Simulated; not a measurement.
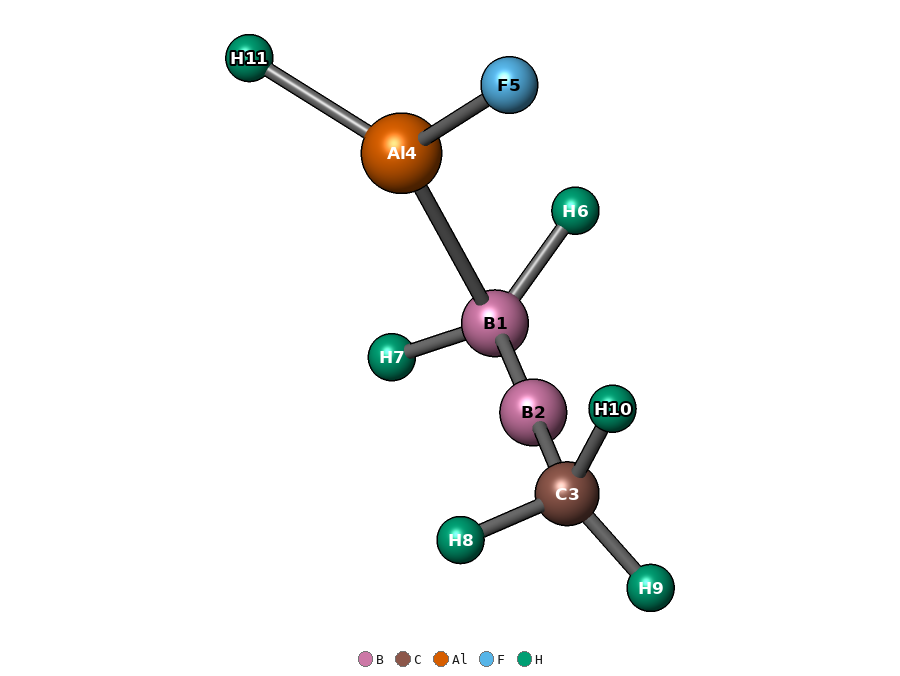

Harmonic vibrations computed with RKS PBE0-D4/def2-TZVP at a stationary point of the same level.

Question: How many imaginary frequencies does it have?

Answer: A minimum: no imaginary frequency, and the lowest mode lies at 69 cm⁻¹.

Question: List the wavenumbers.

Answer: 27 modes: 69, 82, 107, 178, 216, 326, 385, 436, 489, 527, 638, 689, 770, 804, 857, 891, 1048, 1281, 1414, 1431, 1449, 1935, 2422, 2607, 3031, 3099, 3126 cm⁻¹.

Time and hardware: the PBE0-D4/def2-TZVP vibrational analysis behind this (11 atoms in its input) took 2.3 min (wall time) on 4 threads (processor not recorded). The program was a development build.
